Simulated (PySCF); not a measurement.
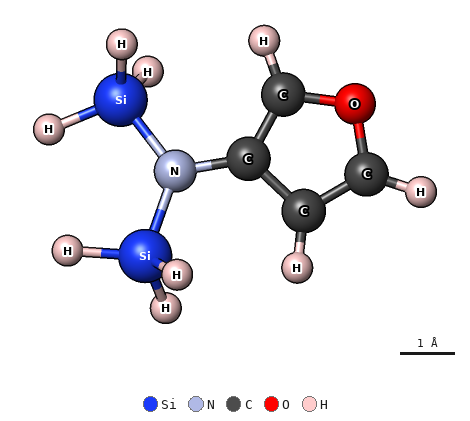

*The input geometry (ball-and-stick view, seen at a tilt).*

# C4H9NOSi2: NMR shielding calculation

System: C4H9NOSi2, SMILES [SiH3]N([SiH3])c1ccoc1.
Method: GIAO BHandHLYP/pcSseg-1 NMR shielding, non-relativistic, gas phase (PySCF 2.14.0).

The geometry comes from this level: GFN2-xTB. Figures and captions count atoms from 1; the log counts them from 0 in places.

Input file
```
{"job": {"kind": "nmr", "xc": "BHandHLYP", "basis": "pcSseg-1", "pop": false}, "charge": 0, "multiplicity": 1}
Si    -1.688044     1.465742    -0.444359
N     -0.805774     0.027109     0.002430
Si    -1.528474    -1.490018     0.481615
C      0.579508     0.100821    -0.018006
C      1.499570    -0.986036     0.055869
C      2.741404    -0.438443    -0.006075
O      2.672559     0.895259    -0.112047
C      1.359224     1.220305    -0.118349
H     -1.512315     2.491955     0.588569
H     -1.167799     1.935190    -1.729889
H     -3.085915     1.066524    -0.549274
H     -2.953887    -1.226575     0.632916
H     -0.928128    -1.906389     1.751347
H     -1.290613    -2.499191    -0.556704
H      1.261575    -2.026328     0.135152
H      3.717951    -0.880634     0.013781
H      1.114849     2.259840    -0.191025
```

The first line tells a small driver script what to run in PySCF; the rest is the geometry in Å.

Launched with:
```bash
OMP_NUM_THREADS=1 python <driver script> task.json out
```

What the program printed
```
coarse grid: 15320 points
cycle   1  E = -866.4679530820  dE =  1.537e+00  |g| = 4.823e-01  |ddm| = 3.917e+00
cycle   2  E = -866.4871023787  dE = -1.915e-02  |g| = 4.404e-01  |ddm| = 6.973e-01
cycle   3  E = -866.5208001577  dE = -3.370e-02  |g| = 8.240e-02  |ddm| = 3.197e-01
cycle   4  E = -866.5219138338  dE = -1.114e-03  |g| = 2.931e-02  |ddm| = 7.365e-02
cycle   5  E = -866.5220857307  dE = -1.719e-04  |g| = 9.853e-03  |ddm| = 3.124e-02
cycle   6  E = -866.5221069121  dE = -2.118e-05  |g| = 2.965e-03  |ddm| = 1.155e-02
cycle   7  E = -866.5221089501  dE = -2.038e-06  |g| = 5.643e-04  |ddm| = 2.867e-03
final grid: 139232 points
cycle   8  E = -866.5639746919  dE = -1.529e-05  |g| = 2.329e-03  |ddm| = 1.514e-02
cycle   9  E = -866.5639751325  dE = -4.405e-07  |g| = 1.957e-03  |ddm| = 4.007e-03
cycle  10  E = -866.5639759225  dE = -7.900e-07  |g| = 4.830e-04  |ddm| = 1.714e-03
cycle  11  E = -866.5639759645  dE = -4.201e-08  |g| = 1.267e-04  |ddm| = 4.492e-04
cycle  12  E = -866.5639759687  dE = -4.203e-09  |g| = 3.572e-05  |ddm| = 1.524e-04
cycle  13  E = -866.5639759690  dE = -3.242e-10  |g| = 1.030e-05  |ddm| = 4.719e-05
```

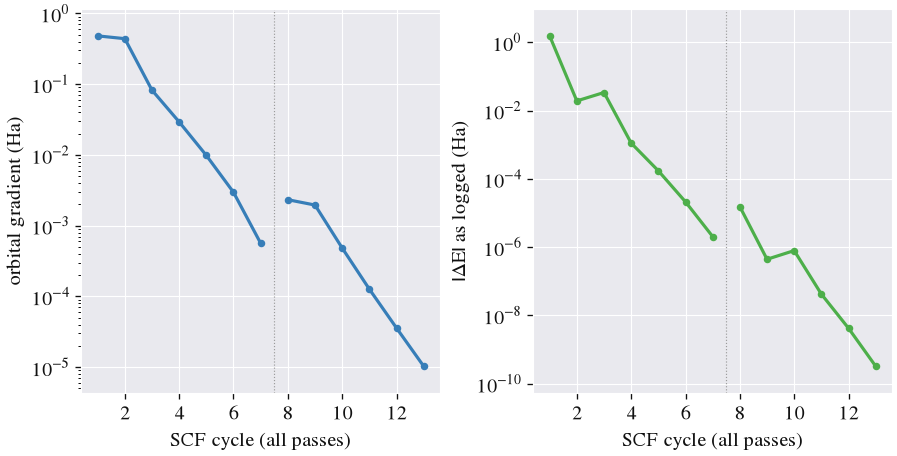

*Convergence of the self-consistent field: orbital gradient and size of the energy change against the SCF cycle. The dotted line marks the change from a coarse to the final integration grid.*

The first 7 cycles use a coarse grid, the final grid takes over at cycle 8, and the field converges after 13 cycles in all.

```
converged SCF energy = -866.5639759690

GIAO shielding tensors (ppm)
atom      isotropic    diamagn.    paramagn.     s11        s22        s33       span
  0 Si     407.611     879.858    -472.247    363.966    385.869    472.997    109.031
  1 N      242.556     333.936     -91.380    192.013    264.729    270.926     78.913
  2 Si     406.803     879.637    -472.834    369.639    385.205    465.564     95.925
  3 C       40.587     249.107    -208.520    -38.292     28.229    131.824    170.116
  4 C       74.465     255.552    -181.086    -14.445     79.654    158.187    172.632
  5 C       35.142     253.478    -218.336    -46.832     41.228    111.030    157.862
  6 O       61.204     399.541    -338.337    -75.343    -15.203    274.159    349.502
  7 C       53.379     256.063    -202.684     -8.278     56.012    112.403    120.680
  8 H       27.267      30.478      -3.211     24.133     24.821     32.847      8.714
  9 H       27.440      30.425      -2.985     24.424     25.398     32.498      8.073
 10 H       27.362      30.420      -3.058     23.089     26.839     32.158      9.069
 11 H       27.335      30.392      -3.057     23.096     26.841     32.068      8.971
 12 H       27.232      30.204      -2.972     24.024     25.300     32.370      8.346
 13 H       27.090      30.308      -3.218     23.836     24.755     32.678      8.842
 14 H       25.353      32.544      -7.191     22.298     25.342     28.419      6.122
 15 H       24.409      29.458      -5.049     21.204     25.510     26.514      5.310
 16 H       24.578      33.189      -8.611     20.685     24.882     28.167      7.481
```

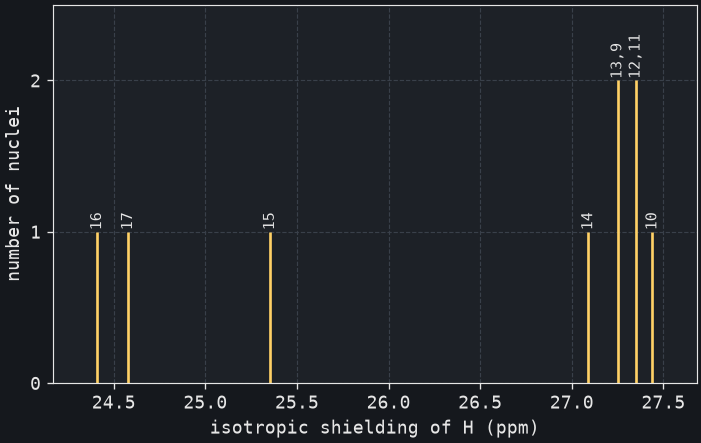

*Isotropic shieldings of the hydrogen nuclei in this fixed geometry, labelled by atom number; shielding grows to the right, so chemical shift grows to the left.*

The least shielded is H16 (24.4 ppm), the most shielded H10 (27.4 ppm).

Results in brief

```csv
quantity,value
outcome,converged
total energy,−866.563976 hartree
HOMO,−6.93 eV
LUMO,1.09 eV
dipole moment,1.07 D
"isotropic shielding, Si",406.8 to 407.6 ppm
"isotropic shielding, N",242.6 ppm
"isotropic shielding, C",35.1 to 74.5 ppm
"isotropic shielding, O",61.2 ppm
"isotropic shielding, H",24.4 to 27.4 ppm
hardware,"1 CPU thread, shared host"
wall time,31 s
peak memory,0.87 GiB
```

Hardware: one thread of Intel Xeon at 2.6 GHz. The machine was shared with other jobs.
